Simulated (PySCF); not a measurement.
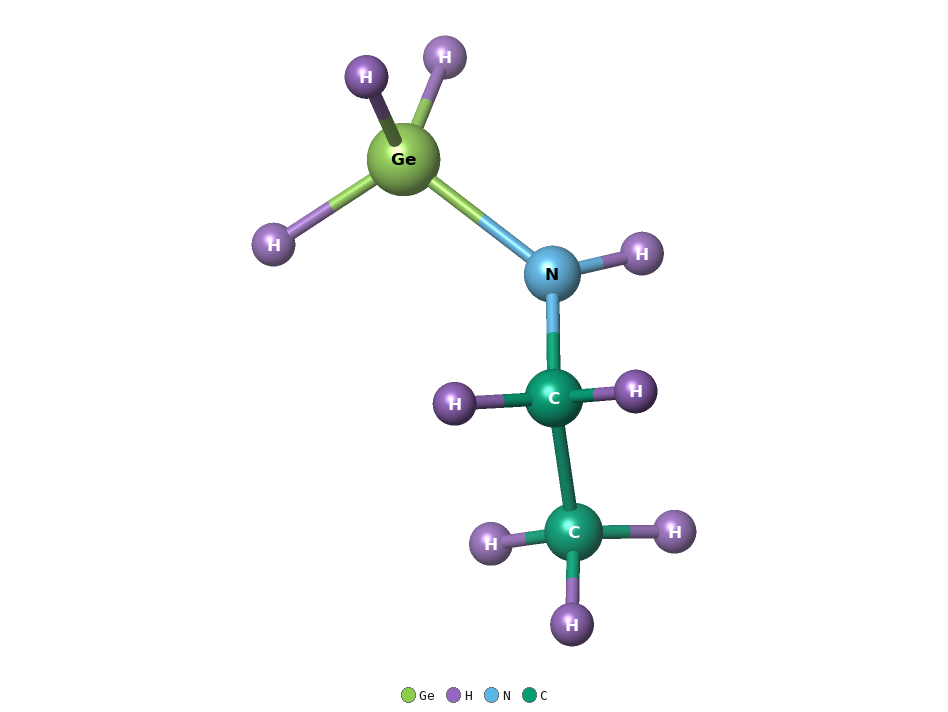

The geometry was computed by an optimisation with PBE0-D3(BJ)/def2-SVP. No frequency run is at hand to confirm it as a minimum. Method: CAM-B3LYP/def2-SVPD, gas phase (PySCF 2.14.0). Excitations: vertical, linear response.

Question: What is the mean static polarisability?

Answer: 66.5 bohr³.

Question: Give the dipole moment at this level.

Answer: 0.64 D.

Question: Give the HOMO energy (Kohn–Sham orbital) at this level.

Answer: −7.77 eV.

Question: Estimate the brightest of the 15 lowest singlets.

Answer: 8.92 eV.

Timing: the TDDFT CAM-B3LYP/def2-SVPD run behind this (13 atoms in its input) took 51 s on one thread of Arm Neoverse V1, with a peak memory of 0.9 GiB. The host was shared with other jobs, which can slow a run.
